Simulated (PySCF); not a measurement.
**CH6GeO2Si: a tour of settings**

Which settings matter for CH6GeO2Si (`O=C(O)[SiH2][GeH3]`)?

The runs use PySCF 2.14.0, with density-fitted response routines of our own; the level of theory stands in each step. All values are computed, except where a source is named. Atoms are numbered from 0 throughout.

## 1. Starting geometry

11 atoms, charge 0, multiplicity 1; geometry from: GFN2-xTB.

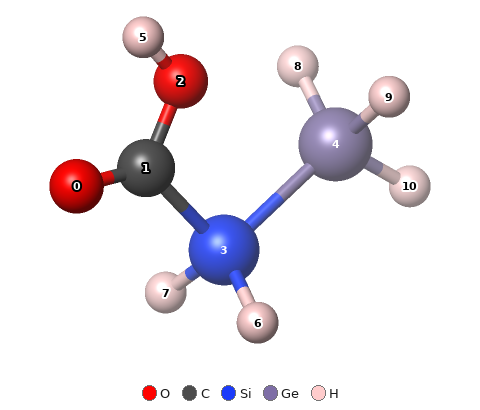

The starting geometry (oxygen red, carbon dark grey, silicon blue, germanium purple, hydrogen pink), atoms numbered; sticks join atoms by distance.

## 2. Nuclear shieldings: PBE0/pcSseg-1

What the job is given:

```
{"job": {"kind": "nmr", "xc": "PBE0", "basis": "pcSseg-1", "pop": true, "scf": {"guess": "sap"}}, "charge": 0, "multiplicity": 1}
O      2.650284    -0.383830     0.794344
C      1.539232    -0.078479     0.452092
O      1.169853     1.204243     0.288064
Si     0.047832    -1.220686     0.061374
Ge    -1.556736     0.381091    -0.474889
H      1.897730     1.821004     0.477051
H      0.451598    -2.111762    -1.027392
H     -0.215324    -2.018305     1.260466
H     -1.866140     1.347901     0.624376
H     -1.212403     1.248160    -1.644515
H     -2.900502    -0.186666    -0.836935
```

Method: GIAO PBE0/pcSseg-1 NMR shielding, non-relativistic, gas phase.

On the command line:

```sh
OMP_NUM_THREADS=1 python probes_run.py task.json out
```

This one command runs all jobs of the session in turn.

The log of the run:

```text
final grid: 90824 points
cycle   1  E = -2555.9473635498  dE =  8.161e-01  |g| = 2.843e+00  |ddm| = 4.687e+00
cycle   2  E = -2548.8621132917  dE =  7.085e+00  |g| = 6.245e+00  |ddm| = 6.024e+00
cycle   3  E = -2557.6848676065  dE = -8.823e+00  |g| = 8.415e-01  |ddm| = 4.090e+00
cycle   4  E = -2557.6918254410  dE = -6.958e-03  |g| = 8.392e-01  |ddm| = 1.089e+00
cycle   5  E = -2557.8177247215  dE = -1.259e-01  |g| = 6.990e-02  |ddm| = 5.431e-01
cycle   6  E = -2557.8184808684  dE = -7.561e-04  |g| = 3.322e-02  |ddm| = 6.792e-02
cycle   7  E = -2557.8186935856  dE = -2.127e-04  |g| = 1.264e-02  |ddm| = 2.985e-02
cycle   8  E = -2557.8187234007  dE = -2.982e-05  |g| = 2.717e-03  |ddm| = 9.781e-03
cycle   9  E = -2557.8187249783  dE = -1.578e-06  |g| = 5.304e-04  |ddm| = 2.575e-03
cycle  10  E = -2557.8187250347  dE = -5.642e-08  |g| = 1.828e-04  |ddm| = 5.563e-04
cycle  11  E = -2557.8187250393  dE = -4.530e-09  |g| = 3.805e-05  |ddm| = 1.233e-04
cycle  12  E = -2557.8187250395  dE = -2.096e-10  |g| = 1.038e-05  |ddm| = 3.944e-05
converged SCF energy = -2557.8187250395

GIAO shielding tensors (ppm)
atom      isotropic    diamagn.    paramagn.     s11        s22        s33       span
  0 O     -184.472     399.174    -583.646   -515.498   -284.590    246.671    762.169
  1 C        4.788     251.289    -246.501   -105.905     41.764     78.505    184.410
  2 O       81.967     394.622    -312.655    -88.472    116.828    217.544    306.016
  3 Si     425.086     879.556    -454.470    390.828    413.429    471.001     80.172
  4 Ge    1696.124    2757.599   -1061.475   1673.854   1685.364   1729.153     55.299
  5 H       25.134      30.762      -5.629     19.128     23.075     33.198     14.070
  6 H       27.345      27.718      -0.373     23.952     25.269     32.815      8.862
  7 H       27.345      27.719      -0.373     23.946     25.275     32.815      8.868
  8 H       28.286      29.720      -1.435     21.806     23.090     39.961     18.156
  9 H       28.287      29.711      -1.424     21.819     23.071     39.970     18.151
 10 H       28.615      29.073      -0.458     21.907     22.608     41.331     19.424
```

It took 15 s on 1 thread of Arm Neoverse V1, shared host; peak memory 0.67 GiB.

The references, computed at this level on geometries of the same kind, shield at (ppm): ¹H TMS 31.72, ¹³C TMS 186.9, ²⁹Si TMS 349.2, ¹⁷O H2O 336.1, ⁷³Ge GeMe4 1331. Their shielding less the atom's gives the shift. The references are single molecules in the gas phase, so shifts against H2O, NH3, PH3, H3PO4 or CFCl3 are not on the usual liquid scales and can be off by tens of ppm. Atoms listed in one row are averaged.

```csv
atoms,environment,σ (ppm),δ (ppm)
C1,carbonyl carbon,4.8,182.1
H5,hydrogen on an acid hydroxyl oxygen,25.13,6.58
"H6, H7","hydrogen on a silicon bonded to C, Ge",27.35,4.37
"H8, H9, H10",hydrogen on a germanium bonded to Si,28.40,3.32
O0,carbonyl oxygen,-184.5,520.6
O2,acid hydroxyl oxygen,82.0,254.1
Si3,"silicon bonded to C, Ge, 2 H",425.1,-75.9
Ge4,"germanium bonded to Si, 3 H",1696,-365
```

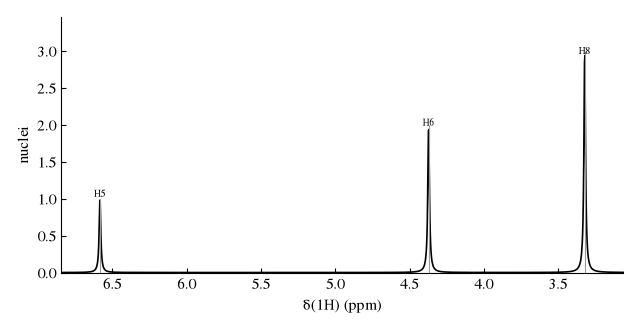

¹H lines at the computed shifts, without couplings. Lines are broadened to a width of 0.01 ppm (Lorentzian).

The run also stored atomic charges by several schemes (e):

```csv
atoms,Mulliken,IAO,Hirshfeld,ESP fit
O0,-0.38,-0.43,-0.26,-0.50
C1,0.23,0.29,0.12,0.55
O2,-0.37,-0.48,-0.16,-0.58
Si3,0.52,0.44,0.26,0.20
Ge4,-0.18,0.19,0.18,0.12
```

ESP fit charges:

```csv
atom,value (e)
O0,-0.50
C1,0.55
O2,-0.58
Si3,0.20
Ge4,0.12
H5,0.44
H6,-0.04
H7,-0.04
H8,-0.04
H9,-0.04
H10,-0.07
```

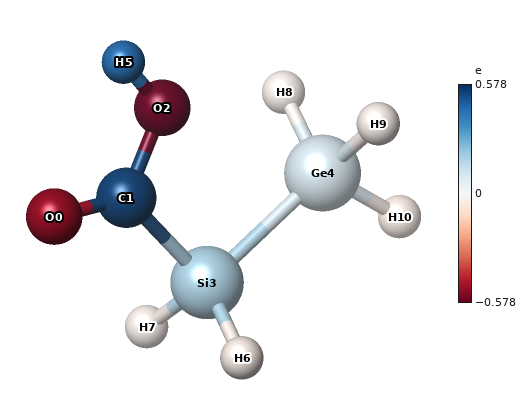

ESP fit charges, as colours on the atoms.

Mayer bond orders: O0–C1 1.94, C1–O2 1.09, C1–Si3 0.79, Si3–Ge4 0.90.

## 3. TDDFT and polarisability: CAM-B3LYP/def2-SVPD in tetrahydrofuran

Settings changed since step 2:

```diff
@@ -1,2 +1,2 @@
-{"job": {"kind": "nmr", "xc": "PBE0", "basis": "pcSseg-1", "pop": true, "scf": {"guess": "sap"}}, "charge": 0, "multiplicity": 1}
+{"job": {"kind": "uv", "xc": "CAM-B3LYP", "basis": "def2-SVPD", "solvent": "tetrahydrofuran", "nstates": 1, "ntriplets": 0, "tda": true, "scf": {"damp": 0.2}, "grid": 4}, "charge": 0, "multiplicity": 1}
 O      2.650284    -0.383830     0.794344
```

With the program's defaults for keys left out, this is: TDA CAM-B3LYP/def2-SVPD, vertical, IEF-PCM tetrahydrofuran (non-equilibrium linear response), core orbitals frozen in the response.

The log of the run:

```text
damping 0.20 in the first 6 cycles
final grid: 238480 points
cycle   1  E = -2558.0780139310  dE = -1.089e-02  |g| = 9.330e-01  |ddm| = 3.984e+00
cycle   2  E = -2558.0977854016  dE = -1.977e-02  |g| = 8.988e-01  |ddm| = 1.549e+00
cycle   3  E = -2558.1121516663  dE = -1.437e-02  |g| = 8.489e-01  |ddm| = 1.456e+00
cycle   4  E = -2558.0922595381  dE =  1.989e-02  |g| = 8.979e-01  |ddm| = 1.406e+00
cycle   5  E = -2558.0879130172  dE =  4.347e-03  |g| = 9.221e-01  |ddm| = 1.443e+00
cycle   6  E = -2557.7552851726  dE =  3.326e-01  |g| = 1.595e+00  |ddm| = 2.045e+00
cycle   7  E = -2557.3076645563  dE =  4.476e-01  |g| = 2.259e+00  |ddm| = 2.866e+00
cycle   8  E = -2558.2313890461  dE = -9.237e-01  |g| = 1.910e-01  |ddm| = 1.656e+00
cycle   9  E = -2558.2344695038  dE = -3.080e-03  |g| = 1.399e-01  |ddm| = 2.490e-01
cycle  10  E = -2558.2379664863  dE = -3.497e-03  |g| = 7.306e-03  |ddm| = 1.317e-01
cycle  11  E = -2558.2379779041  dE = -1.142e-05  |g| = 2.826e-03  |ddm| = 1.549e-02
cycle  12  E = -2558.2379799371  dE = -2.033e-06  |g| = 5.652e-04  |ddm| = 5.252e-03
cycle  13  E = -2558.2379800357  dE = -9.863e-08  |g| = 1.074e-04  |ddm| = 1.642e-03
cycle  14  E = -2558.2379800391  dE = -3.412e-09  |g| = 5.069e-05  |ddm| = 3.597e-04
cycle  15  E = -2558.2379800395  dE = -3.688e-10  |g| = 1.164e-05  |ddm| = 1.205e-04
converged SCF energy = -2558.2379800395

Static polarisability (au): isotropic 101.308, principal 82.921 101.576 119.427

Singlet excitations
state   eV       nm        f      main configurations
  1   5.0794    244.1   0.00100   H->L 0.85
```

Run time: 38 s. Hardware: 1 thread of Arm Neoverse V1, shared host; peak memory 0.86 GiB.

Frontier orbitals and where they lie:

```csv
orbital,eV,atoms
HOMO−3,-10.82,"Ge4 38 %, H10 30 %, H9 7 %"
HOMO−2,-10.69,"Ge4 32 %, H9 18 %, H8 18 %"
HOMO−1,-10.37,"Si3 27 %, Ge4 26 %, O0 10 %"
HOMO,-9.20,"O0 42 %, Si3 16 %, Ge4 14 %"
LUMO,0.24,"C1 33 %, O0 21 %, Si3 18 %"
LUMO+1,0.72,"Ge4 37 %, Si3 20 %, H8 9 %"
LUMO+2,1.05,"Si3 26 %, C1 15 %, Ge4 14 %"
```

Ground-state properties from the same run:

```csv
property,computed
dipole moment (D),1.60
polarisability (Å³),15.01
HOMO–LUMO gap (eV),9.44
−ε(HOMO) (eV),9.20
```

## 4. Shielding tensors: KT2/3-21G

Settings changed since step 3:

```diff
@@ -1,2 +1,2 @@
-{"job": {"kind": "uv", "xc": "CAM-B3LYP", "basis": "def2-SVPD", "solvent": "tetrahydrofuran", "nstates": 1, "ntriplets": 0, "tda": true, "scf": {"damp": 0.2}, "grid": 4}, "charge": 0, "multiplicity": 1}
+{"job": {"kind": "nmr", "xc": "KT2", "basis": "3-21G", "pop": true}, "charge": 0, "multiplicity": 1}
 O      2.650284    -0.383830     0.794344
```

With the program's defaults for keys left out, this is: GIAO KT2/3-21G NMR shielding, non-relativistic, gas phase.

The log of the run:

```text
coarse grid: 44200 points
cycle   1  E = -2559.6385645261  dE = -1.346e+00  |g| = 9.654e-01  |ddm| = 3.140e+00
cycle   2  E = -2558.6086441474  dE =  1.030e+00  |g| = 2.329e+00  |ddm| = 3.326e+00
cycle   3  E = -2559.7189158410  dE = -1.110e+00  |g| = 6.933e-01  |ddm| = 2.964e+00
cycle   4  E = -2559.8162312683  dE = -9.732e-02  |g| = 1.653e-01  |ddm| = 7.384e-01
cycle   5  E = -2559.8214453000  dE = -5.214e-03  |g| = 3.433e-02  |ddm| = 1.930e-01
cycle   6  E = -2559.8218250376  dE = -3.797e-04  |g| = 9.658e-03  |ddm| = 5.788e-02
cycle   7  E = -2559.8218560917  dE = -3.105e-05  |g| = 1.180e-03  |ddm| = 1.642e-02
cycle   8  E = -2559.8218566520  dE = -5.603e-07  |g| = 4.241e-04  |ddm| = 3.310e-03
final grid: 90824 points
cycle   9  E = -2559.8218002071  dE =  1.007e-07  |g| = 9.218e-04  |ddm| = 2.087e-03
cycle  10  E = -2559.8217988151  dE =  1.392e-06  |g| = 2.787e-03  |ddm| = 3.353e-03
cycle  11  E = -2559.8218003937  dE = -1.579e-06  |g| = 2.451e-04  |ddm| = 2.432e-03
cycle  12  E = -2559.8218004129  dE = -1.922e-08  |g| = 4.526e-05  |ddm| = 3.903e-04
cycle  13  E = -2559.8218004134  dE = -4.534e-10  |g| = 7.523e-06  |ddm| = 4.867e-05
converged SCF energy = -2559.8218004134

GIAO shielding tensors (ppm)
atom      isotropic    diamagn.    paramagn.     s11        s22        s33       span
  0 O      -92.494     402.871    -495.365   -340.904   -178.099    241.522    582.426
  1 C       64.930     249.903    -184.973    -17.865    104.032    108.623    126.488
  2 O      138.241     388.253    -250.012     -9.500    152.389    271.835    281.334
  3 Si     538.584     876.536    -337.952    508.568    535.935    571.249     62.681
  4 Ge    2096.495    2737.511    -641.016   2081.851   2095.827   2111.808     29.958
  5 H       27.637      31.186      -3.548     19.002     27.135     36.775     17.773
  6 H       28.873      29.234      -0.361     25.130     26.781     34.707      9.577
  7 H       28.871      29.235      -0.363     25.119     26.791     34.704      9.585
  8 H       29.562      29.125       0.438     23.031     24.562     41.093     18.062
  9 H       29.564      29.121       0.443     23.045     24.546     41.101     18.056
 10 H       29.768      28.793       0.975     22.764     24.003     42.536     19.772
```

It took 9.5 s on 1 thread of Arm Neoverse V1, shared host; peak memory 0.39 GiB.

This run: δ C1 142.8, O0 415.5, O2 184.7, Si3 -47.5, H5 5.57, H6 4.34 ppm (means over like atoms).

(Continued in part 2 of 2.)
